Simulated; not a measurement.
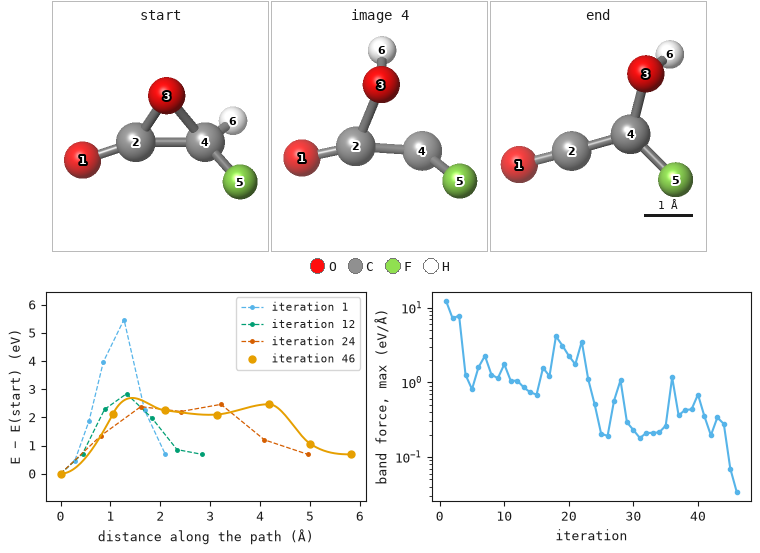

A nudged-elastic-band calculation for C$_{2}$HFO$_{2}$. Images are numbered from 0 (start) to 6 (end). The plot follows the band through its iterations. A ball-and-stick model, seen from a free direction.

Theory: RKS PBE-D4/def2-SVP.

Input file:
```yaml
crystal:
  periodic: [false, false, false]
  atoms:
    - { symbol: O, position_ang: [-0.643735, -1.94553, 0.070987] }
    - { symbol: C, position_ang: [-0.120287, -0.872689, 0.028813] }
    - { symbol: O, position_ang: [1.112417, -0.347502, -0.199526] }
    - { symbol: C, position_ang: [-0.017338, 0.583408, 0.064268] }
    - { symbol: F, position_ang: [-0.39014, 1.323874, -0.990033] }
    - { symbol: H, position_ang: [0.101283, 1.194339, 0.979392] }
basis:
  gaussian: { orbitals: def2-SVP }
hamiltonian:
  xc: pbe
  dispersion: d4
neb:
  order_check: false
  images: 5
  f_tol: 0.05
  max_iterations: 60
  final_atoms:
    - { symbol: O, position_ang: [-0.85388752, -2.14708049, -0.04951467] }
    - { symbol: C, position_ang: [-0.45727212, -1.03841064, -0.16389948] }
    - { symbol: O, position_ang: [1.09947856, 0.635125, 0.40658241] }
    - { symbol: C, position_ang: [-0.00767194, 0.21660379, -0.25146] }
    - { symbol: F, position_ang: [-0.56450198, 1.07172692, -1.14926676] }
    - { symbol: H, position_ang: [0.826055, 1.19793543, 1.16145949] }
  initial_path:
    images:
      - { positions_ang: [[-0.643735, -1.94553, 0.070987], [-0.120287, -0.872689, 0.028813], [1.112417, -0.347502, -0.199526], [-0.017338, 0.583408, 0.064268], [-0.39014, 1.323874, -0.990033], [0.101283, 1.194339, 0.979392]] }
      - { positions_ang: [[-0.6230377, -1.9306259, 0.04338891], [-0.1211959, -0.84416249, 0.0239809], [1.05789509, -0.26814269, -0.06821973], [-0.10599337, 0.5962816, 0.05160756], [-0.42283796, 1.30435634, -1.06321719], [0.25736984, 1.07819314, 0.96636056]] }
      - { positions_ang: [[-0.6023404, -1.9157218, 0.01579081], [-0.12210479, -0.81563598, 0.01914879], [1.00337318, -0.18878339, 0.06308654], [-0.19464874, 0.6091552, 0.03894711], [-0.45553592, 1.28483869, -1.13640138], [0.41345667, 0.96204728, 0.95332912]] }
      - { positions_ang: [[-0.5816431, -1.9008177, -0.01180728], [-0.12301369, -0.78710947, 0.01431669], [0.94885127, -0.10942408, 0.19439281], [-0.28330411, 0.6220288, 0.02628667], [-0.48823389, 1.26532103, -1.20958557], [0.56954351, 0.84590141, 0.94029768]] }
      - { positions_ang: [[-0.67239124, -1.9829053, -0.02437641], [-0.23443316, -0.87087653, -0.0450887], [0.99906037, 0.13875894, 0.26512267], [-0.19142672, 0.48688713, -0.06629555], [-0.51365658, 1.20078966, -1.1894793], [0.65504734, 0.96324609, 1.01401828]] }
      - { positions_ang: [[-0.76313938, -2.0649929, -0.03694554], [-0.34585264, -0.95464358, -0.10449409], [1.04926946, 0.38694197, 0.33585254], [-0.09954933, 0.35174546, -0.15887777], [-0.53907928, 1.13625829, -1.16937303], [0.74055117, 1.08059076, 1.08773889]] }
      - { positions_ang: [[-0.85388752, -2.14708049, -0.04951467], [-0.45727212, -1.03841064, -0.16389948], [1.09947856, 0.635125, 0.40658241], [-0.00767194, 0.21660379, -0.25146], [-0.56450198, 1.07172692, -1.14926676], [0.826055, 1.19793543, 1.16145949]] }
```

Command:
```bash
dft run input.yaml --threads 1 --pin off --max-ram 2048MiB --backend cpu --events-out ev --progress --plain --runs-dir out
```

Q: Judge this run.

A: The run is converged, with reservations. The band converged in 46 iterations. The largest component of the band force went from 12 to 0.034 eV/Å. The climbing image converged on the top of the path. Its vibrational analysis gives one imaginary mode (276i cm⁻¹), as a transition state must have. The first iteration put the highest image at 5.47 eV. The energy climbs by 2.47 eV to image 4 and then falls by 1.78 eV, so the end point sits at +0.69 eV. The profile has 2 maxima (images 2, 4) with a dip at image 3 (+2.10 eV), so the process runs in steps.

Cost: 4.9 min on 1 thread of Arm Neoverse V2, with other jobs on the host, peak memory 0.25 GiB.
